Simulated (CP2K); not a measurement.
# Nitric acid: bond lengths and angles

Nitric acid (NHO₃), its geometry optimised with PBE in CP2K. Hydrogen atoms carry no label.

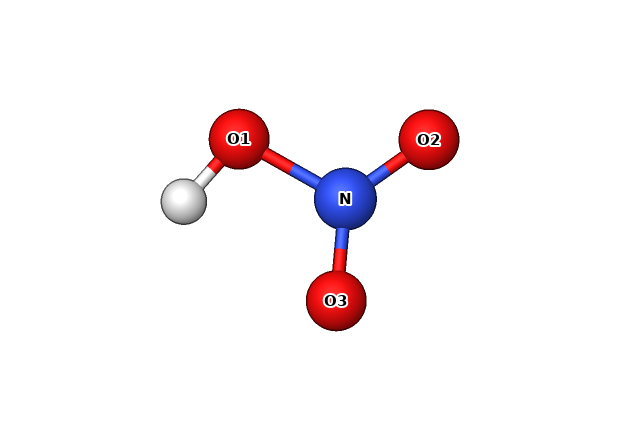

All atoms other than hydrogen lie in one plane, to within 0.01 Å. Among the bonds without hydrogen the shortest is an N–O bond with 1.207 Å, the longest an O–N bond with 1.451 Å.

| bond | length (Å) |
| --- | --- |
| O1–N | 1.451 |
| N–O2 | 1.207 |
| N–O3 | 1.221 |

```
  angle  degrees
O1–N–O2    114.4
O1–N–O3    115.2
O2–N–O3    130.4
```

Measured cost: 84 s on 2 threads of Arm Neoverse V1, shared host (CP2K, relaxation, PBE, HNO3, 5 atoms, basis TZV2P-MOLOPT).
